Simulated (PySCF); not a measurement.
**Geometry relaxation of Al2As2H7O (charge −1)**

- system: Al2As2H7O, charge −1
- method: PBE0-D3(BJ)/def2-SVP geometry optimisation, gas phase (PySCF 2.14.0)

The run did not end well.

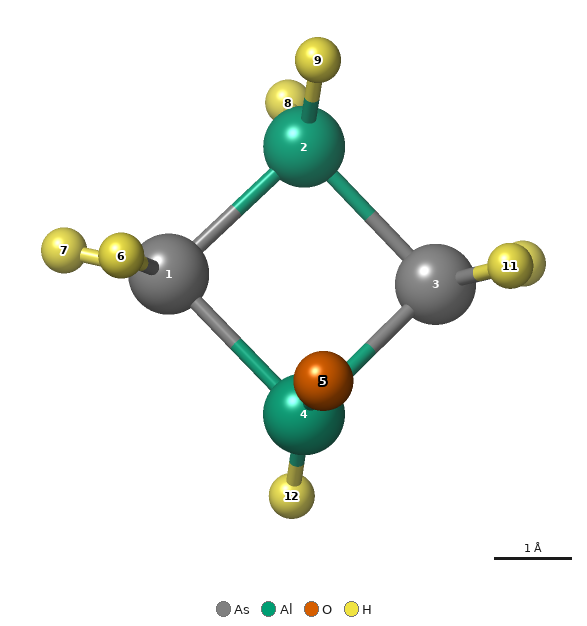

Figure 1. The structure as given in the input (ball-and-stick view, seen at a tilt; atoms are numbered from 1 in the order of the input). Sticks mark near contacts. Bond lengths as drawn: Al–As 2.46 to 2.62 Å, Al–H 1.54 to 1.60 Å, Al–O 1.59 Å and As–H 1.50 to 1.54 Å.

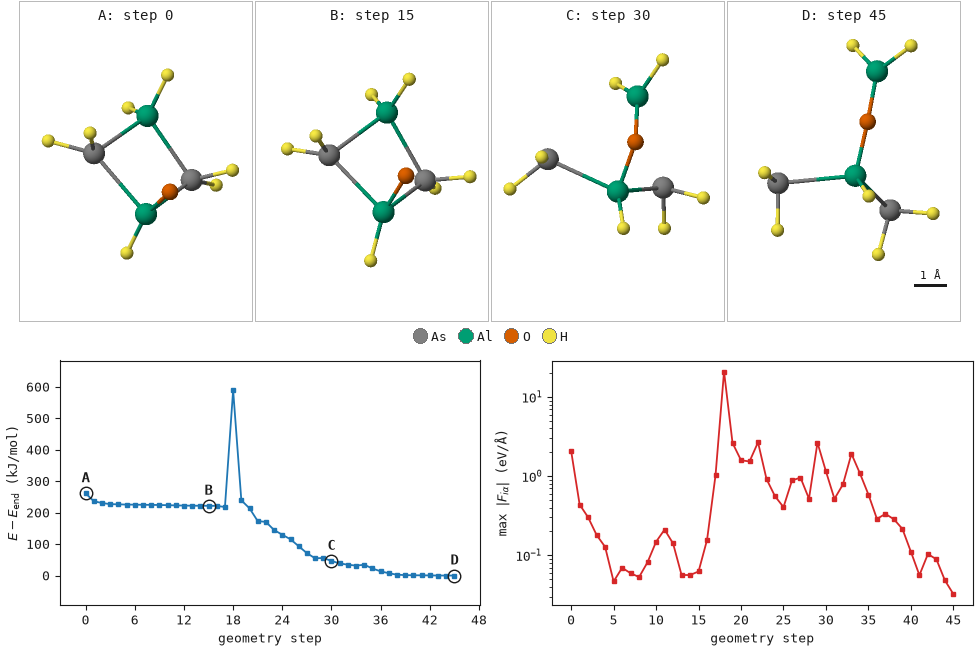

Figure 2. Frames of the relaxation (ball-and-stick view, seen at a tilt) above the curves, on which the letters mark them (steps are counted from 0).

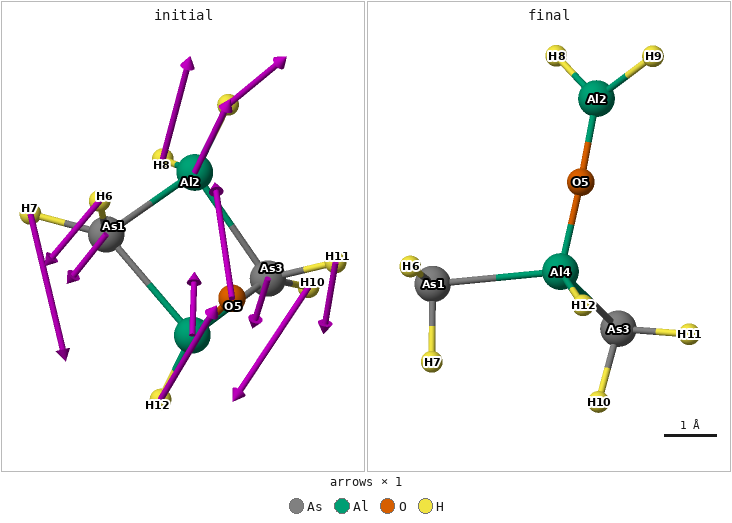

Figure 3. Before (left) and after (right) the relaxation, at one scale (ball-and-stick view, seen at a tilt). The pink arrows give the displacements, at true length. The relaxation stopped without meeting its thresholds, so the last structure isn't shown to be converged. O5 moves most after the best rigid fit: 2.96 Å. By element the largest moves are O 2.96 Å, H 2.93 Å, Al 1.76 Å, As 1.38 Å. Distances before and after: As1–Al2 2.459 → 4.768 Å, Al2–O5 3.918 → 1.668 Å, Al2–As3 2.485 → 4.729 Å, Al4–O5 1.585 → 1.769 Å. New bonds form: Al2–O5 (3.92 → 1.67 Å). Bonds break: Al2–As3 (2.48 → 4.73 Å), As1–Al2 (2.46 → 4.77 Å). Among the angles that change: Al4–As3–H10 148.5° → 93.5°, Al4–As1–H7 146.2° → 93.8°, O5–Al4–H12 152.3° → 111.5°. Over 45 geometry steps the energy falls by 261.5 kJ/mol. Largest force component: 2.1 eV/Å at the start, 0.032 eV/Å at the end. (Atoms are counted from 1 in the order of the input.)

The input and output of the run follow.

Input file
```
{"job": {"xc": "PBE0", "basis": "def2-SVP", "d3": "d3bj", "grid": 2, "kind": "geom", "shake": 0.01}, "charge": -1, "multiplicity": 1}
As     1.625934     0.678131    -0.224319
Al     0.568292    -1.405251     0.541251
As    -1.626489    -0.653917    -0.348825
Al    -0.699180     1.782390    -0.601804
O     -0.958667     2.184589     0.909292
H      2.136448     1.436487     0.964497
H      3.078066     0.552204    -0.718671
H      1.121104    -2.585622    -0.391606
H      0.652423    -1.719382     2.110232
H     -2.493288    -1.787263    -0.910186
H     -2.584152    -0.558179     0.807346
H     -0.782002     2.048227    -2.120207
```

The first line tells a small driver script what to run in PySCF; the rest is the geometry in Å.

Launched with:
```bash
OMP_NUM_THREADS=1 python <driver script> task.json out
```

The program's output
```
step   0  E = -5034.51409727  max force = 0.040406
step   1  E = -5034.52366975  max force = 0.008498
step   2  E = -5034.52583791  max force = 0.005859
step   3  E = -5034.52721184  max force = 0.003502
step   4  E = -5034.52742753  max force = 0.002481
step   5  E = -5034.52774588  max force = 0.000907
step   6  E = -5034.52784591  max force = 0.001349
step   7  E = -5034.52799755  max force = 0.001153
step   8  E = -5034.52810510  max force = 0.001032
step   9  E = -5034.52826435  max force = 0.001590
step  10  E = -5034.52845337  max force = 0.002877
step  11  E = -5034.52875000  max force = 0.004103
step  12  E = -5034.52895077  max force = 0.002741
step  13  E = -5034.52910219  max force = 0.001094
step  14  E = -5034.52915397  max force = 0.001092
step  15  E = -5034.52920996  max force = 0.001214
step  16  E = -5034.52931592  max force = 0.003036
step  17  E = -5034.53070639  max force = 0.020021
step  18  E = -5034.38916564  max force = 0.406426
step  19  E = -5034.52255575  max force = 0.050972
step  20  E = -5034.53227710  max force = 0.030841
step  21  E = -5034.54772599  max force = 0.029776
step  22  E = -5034.54871969  max force = 0.051949
step  23  E = -5034.55858670  max force = 0.017863
step  24  E = -5034.56427816  max force = 0.010826
step  25  E = -5034.56978167  max force = 0.007892
step  26  E = -5034.57818467  max force = 0.017127
step  27  E = -5034.58654145  max force = 0.018624
step  28  E = -5034.59279463  max force = 0.010071
step  29  E = -5034.59241640  max force = 0.051469
step  30  E = -5034.59602376  max force = 0.022263
step  31  E = -5034.59895959  max force = 0.010035
step  32  E = -5034.60056763  max force = 0.015273
step  33  E = -5034.60166259  max force = 0.037188
step  34  E = -5034.60060436  max force = 0.021046
step  35  E = -5034.60514028  max force = 0.011360
step  36  E = -5034.60859182  max force = 0.005600
step  37  E = -5034.61091192  max force = 0.006486
step  38  E = -5034.61265852  max force = 0.005539
step  39  E = -5034.61316310  max force = 0.004187
step  40  E = -5034.61334696  max force = 0.002151
step  41  E = -5034.61343246  max force = 0.001089
step  42  E = -5034.61353678  max force = 0.002012
step  43  E = -5034.61364178  max force = 0.001730
step  44  E = -5034.61368284  max force = 0.000937
step  45  E = -5034.61369884  max force = 0.000628
optimisation not converged
```

Trajectory as extended XYZ (Å, eV, eV/Å), 9 of the 46 frames kept, from step=0 to step=45
```
12
Properties=species:S:1:pos:R:3:forces:R:3 step=0 energy=-136996.10652
As    1.6259    0.6781   -0.2243    0.7722   0.5444   0.1577
Al    0.5683   -1.4053    0.5413    0.1251  -0.6362   0.2840
As   -1.6265   -0.6539   -0.3488   -0.7122  -0.2276   0.2751
Al   -0.6992    1.7824   -0.6018    0.3567  -0.7018  -1.8516
O    -0.9587    2.1846    0.9093   -0.3512   0.6097   2.0777
H     2.1364    1.4365    0.9645   -0.2305   0.0991   0.3339
H     3.0781    0.5522   -0.7187   -0.3766  -0.3410  -0.3262
H     1.1211   -2.5856   -0.3916    0.0469  -0.1536  -0.1704
H     0.6524   -1.7194    2.1102   -0.0344   0.0533   0.0901
H    -2.4933   -1.7873   -0.9102    0.4540  -0.0516  -0.3517
H    -2.5842   -0.5582    0.8074    0.1301   0.2580   0.2734
H    -0.7820    2.0482   -2.1202   -0.1801   0.5473  -0.7920
12
Properties=species:S:1:pos:R:3:forces:R:3 step=6 energy=-136996.48064
As    1.5935    0.6958   -0.1320    0.0188   0.0119   0.0032
Al    0.6136   -1.4936    0.6040    0.0025  -0.0079   0.0311
As   -1.5977   -0.6601   -0.2417   -0.0115  -0.0099   0.0123
Al   -0.7345    1.7997   -0.6818   -0.0241   0.0694  -0.0143
O    -1.0178    2.3573    0.8309    0.0083  -0.0319   0.0346
H     2.1591    1.4448    1.0482   -0.0004   0.0073  -0.0141
H     2.9162    0.3948   -0.8295   -0.0009  -0.0111  -0.0189
H     1.1267   -2.6165   -0.4382    0.0046  -0.0170   0.0124
H     0.7097   -1.8329    2.1715   -0.0014  -0.0076  -0.0055
H    -2.2579   -1.8137   -0.9915    0.0112   0.0099  -0.0188
H    -2.5898   -0.5697    0.8899   -0.0110   0.0030  -0.0050
H    -0.8828    2.2663   -2.2128    0.0039  -0.0161  -0.0169
12
Properties=species:S:1:pos:R:3:forces:R:3 step=11 energy=-136996.50525
As    1.5988    0.6416   -0.3206   -0.0756   0.0364  -0.0323
Al    0.5612   -1.3750    0.7599    0.0083   0.0182   0.0240
As   -1.5817   -0.6562   -0.3365    0.0073   0.0849  -0.0588
Al   -0.7384    1.7939   -0.4973    0.1180  -0.2110  -0.0825
O    -0.7600    1.8689    1.1459   -0.0283   0.0542   0.0249
H     2.4106    1.4657    0.6478    0.0198  -0.0353   0.0198
H     2.7524    0.1895   -1.2217    0.0278   0.0225   0.0254
H     1.1093   -2.6984    0.0031   -0.0063  -0.0009  -0.0103
H     0.5657   -1.4439    2.3607   -0.0049   0.0209  -0.0050
H    -2.0736   -1.7568   -1.2803   -0.0400  -0.0152   0.0310
H    -2.7585   -0.6563    0.6081    0.0131  -0.0387   0.0138
H    -1.0474    2.5993   -1.8520   -0.0392   0.0640   0.0500
12
Properties=species:S:1:pos:R:3:forces:R:3 step=17 energy=-136996.55848
As    1.6404    0.5990   -0.5131    1.0295  -0.6064  -0.4881
Al    0.4268   -1.1394    0.8574   -0.3395   1.0070   0.4819
As   -1.5963   -0.6645   -0.5571   -0.3333  -1.0154  -0.4453
Al   -0.5995    1.6087   -0.4540   -0.1635   0.1324  -0.6272
O    -0.3465    0.8988    1.0506   -0.1489   0.2334   0.9016
H     2.4503    1.4626    0.4224   -0.0568   0.0664   0.0985
H     2.8470    0.2315   -1.4189   -0.0852   0.2765  -0.1541
H     1.0057   -2.6124    0.4399    0.0050  -0.0034  -0.1503
H     0.3808   -1.0113    2.4499    0.1583  -0.4433   0.3024
H    -2.2363   -1.7641   -1.4469   -0.1010   0.2653  -0.1464
H    -2.7775   -0.5541    0.3764   -0.0063   0.0763   0.0798
H    -1.1564    2.9176   -1.1896    0.0416   0.0111   0.1473
12
Properties=species:S:1:pos:R:3:forces:R:3 step=22 energy=-136997.04865
As    1.8034    0.5628   -0.5921    1.0066  -0.2221  -0.1786
Al    0.3010   -0.9360    1.0162    0.9130  -2.3001   1.3679
As   -1.6775   -0.7769   -0.7047   -0.4844  -0.6803  -0.0679
Al   -0.5027    1.4134   -0.3967   -0.1020   0.0618  -0.2243
O    -0.2686    0.6749    1.1698   -1.0657   2.6713  -0.7686
H     2.5649    1.5188    0.3052   -0.1532   0.0789   0.0458
H     2.9894    0.4073   -1.5698   -0.4196   0.1858  -0.1662
H     0.8993   -2.3930    0.5464   -0.0549   0.1257  -0.2145
H     0.3401   -1.0250    2.6571    0.1403  -0.5603   0.1385
H    -2.4322   -1.7319   -1.6576    0.2176   0.4443  -0.1114
H    -2.8789   -0.5318    0.1844   -0.0136   0.1120   0.0052
H    -1.0998    2.7898   -0.9410    0.0158   0.0831   0.1743
12
Properties=species:S:1:pos:R:3:forces:R:3 step=28 energy=-136998.24799
As    2.0750    0.4851   -0.9282    0.0784   0.1727   0.4476
Al    0.4454   -1.1317    1.7237   -0.2620  -0.3384   0.2074
As   -1.8123   -1.0110   -0.8082   -0.4425  -0.0212   0.1846
Al   -0.3624    0.9826   -0.3874    0.2131   0.0677  -0.3133
O    -0.1029    0.3841    1.2482   -0.0374   0.4798   0.2488
H     2.3253    1.7544   -0.0918    0.0504  -0.1943   0.0854
H     2.7688    1.1659   -2.0935   -0.2273   0.1422  -0.4627
H     0.9681   -2.2030    0.7216    0.3121  -0.3881  -0.1895
H     0.3096   -1.5923    3.2485    0.0547   0.1248   0.1689
H    -2.7104   -0.9910   -2.0285    0.1035   0.0786  -0.5179
H    -2.9966   -0.3815   -0.0576    0.2050  -0.0276   0.2116
H    -0.8690    2.5110   -0.5295   -0.0478  -0.0961  -0.0711
12
Properties=species:S:1:pos:R:3:forces:R:3 step=34 energy=-136998.46050
As    1.9667    0.5980   -1.1974    0.3021   0.2990  -0.2334
Al    0.5616   -1.3750    1.9858   -0.1747   1.0822  -0.9051
As   -1.8566   -0.9307   -1.0253   -0.8458   0.0666  -0.1354
Al   -0.3441    0.8903   -0.2338    0.2976  -0.0040  -0.1902
O     0.0743    0.1464    1.3241    0.1053  -0.9707   0.5104
H     2.3643    1.8181   -0.3510    0.1277  -0.0953  -0.0415
H     2.2312    1.3832   -2.5229   -0.3917  -0.1554   0.4034
H     1.2283   -2.4911    1.0345   -0.0959   0.0297   0.2629
H     0.4392   -1.6220    3.5595   -0.0255  -0.0253   0.0322
H    -2.7259   -0.5467   -2.2646    0.5739   0.0571   0.2204
H    -2.9613   -0.2867   -0.1589    0.1384  -0.2555   0.0929
H    -0.9392    2.3887   -0.1330   -0.0114  -0.0283  -0.0164
12
Properties=species:S:1:pos:R:3:forces:R:3 step=39 energy=-136998.80224
As    1.7939    0.7072   -1.6900   -0.0036   0.0043   0.0347
Al    0.6773   -1.5177    2.3273   -0.0788  -0.1210   0.1412
As   -1.8348   -0.8075   -1.4061   -0.0099  -0.0116   0.0373
Al   -0.1918    0.6244   -0.1339    0.0199   0.0372   0.0568
O     0.2389   -0.2361    1.3569   -0.0164   0.0866  -0.2153
H     2.5173    1.8160   -0.9169   -0.0089  -0.0065   0.0176
H     1.0910    1.7426   -2.5711    0.0073  -0.0039  -0.0468
H     1.4263   -2.8282    1.8006    0.0502   0.0029  -0.0253
H     0.3158   -1.4906    3.8895    0.0380   0.0109   0.0160
H    -2.2178    0.3363   -2.3457   -0.0019   0.0090  -0.0408
H    -3.0084   -0.4793   -0.4760    0.0032  -0.0011   0.0046
H    -0.7692    2.1052    0.1823    0.0011  -0.0067   0.0201
12
Properties=species:S:1:pos:R:3:forces:R:3 step=45 energy=-136998.81682
As    1.7585    0.7067   -1.7083    0.0039  -0.0059  -0.0008
Al    0.7390   -1.5597    2.3614    0.0135  -0.0067   0.0127
As   -1.9333   -0.7344   -1.4524    0.0063  -0.0066   0.0049
Al   -0.2161    0.5702   -0.1468    0.0123   0.0090  -0.0142
O     0.2631   -0.4306    1.2303   -0.0323  -0.0002   0.0087
H     2.4535    1.8204   -0.9173    0.0000  -0.0006   0.0021
H     1.0869    1.7279   -2.6303   -0.0040   0.0053  -0.0032
H     1.6842   -2.8011    2.0017    0.0054  -0.0023  -0.0022
H     0.2788   -1.4403    3.8931   -0.0039   0.0013  -0.0009
H    -2.2294    0.4260   -2.4051   -0.0042   0.0032  -0.0074
H    -3.0990   -0.3378   -0.5404   -0.0005   0.0042   0.0005
H    -0.7477    2.0252    0.3311    0.0035  -0.0005  -0.0003
```

What the run reported

| quantity | value |
| --- | --- |
| outcome | not converged |
| total energy | −5034.613699 hartree |
| point group | C1 |
| hardware | 1 CPU thread, shared host |
| wall time | 12 min |
| peak memory | 0.8 GiB |

The run did not converge. At least one of its steps failed, so the values that rest on that step are not results.

Hardware: one thread of Arm Neoverse V1. The machine was shared with other jobs.
